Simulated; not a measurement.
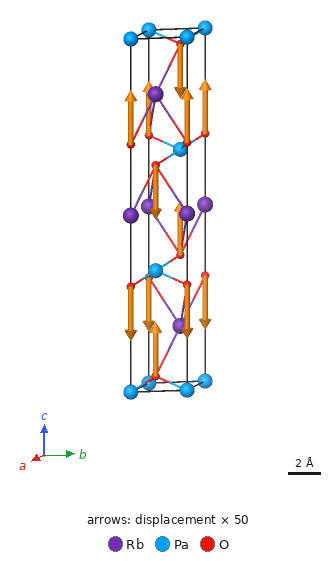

A relaxation of solid RbPaO₂ (built on the NaFeO2 type) (coarse preliminary run). The starting structure is drawn; orange arrows show the displacements (the part carried along by the change of the cell is left out), 50 times their true length.

Style: ball-and-stick. Shown: the conventional cell (3 times the calculation's cell), slightly off an axis. Lengths and directions refer to the drawn axes.

Case: volume 21.940 Å^3/atom.

Method: DFT LDA, scalar-relativistic, plane waves, PAW.

Input
```yaml
crystal:
  lattice:
    - [1.8268793856, 1.0547493051, 7.5907636857]
    - [-1.8268793856, 1.0547493051, 7.5907636857]
    - [0.0, -2.1094986101, 7.5907636857]
  atoms:
    - { symbol: Rb, position: [0.5, 0.5, 0.5] }
    - { symbol: Pa, position: [0.0, 0.0, 0.0], spin: 0.7 }
    - { symbol: O, position: [0.29873601, 0.29873601, 0.29873601] }
    - { symbol: O, position: [0.70126399, 0.70126399, 0.70126399] }
basis:
  ecutwfc: 420
  ecutrho_ratio: 4
kpoints:
  mp_grid: { grid: [6, 6, 6] }
hamiltonian:
  xc: lda
scf:
  occupations: { method: gaussian, width: 0.05 }
output:
  forces: true
  stress: true
  eigenvalues: true
  populations: true
magnetization:
  spin_polarized: true
relax:
  f_tol: 0.04
  max_steps: 40
  cell: { stress_tol: 0.4, fix: [volume] }
```

Command:
```bash
dft run input.yaml --threads 4 --pin off --max-ram 4096MiB --backend cpu --events-out ev --progress --plain --runs-dir out
```

**Which element moves most?**

Oxygen: up to 0.070 Å, against 0.000 Å for protactinium.

**What happened in the run?**

The energy falls by 16.4 meV per atom in 2 accepted moves (3 points after the start). Largest force component: 0.41 eV/Å at the start, 0.0011 eV/Å at the end. Pressure: 1.76 GPa at the start and −2.68 GPa at the end. At 1 point the geometry stayed and the basis and grid were re-selected for the new cell (energy shift of 0.4 meV per atom at most each time). The largest moves relative to the cell, 0.070 Å, are those of O3 and O4. O4 goes along +c. Pa and Rb stay in place. The drawn cell changes at constant volume: a = b 3.654 → 3.704 Å (+1.4 %), c 22.772 → 22.165 Å (−2.7 %). Some distances before and after: Rb1–O3 3.674 → 3.568 Å, Pa2–O3 2.252 → 2.296 Å. The space group stays R-3m (No. 166). The run took 27 s on 4 threads of Arm Neoverse N1 (shared host), peak memory 0.49 GiB.
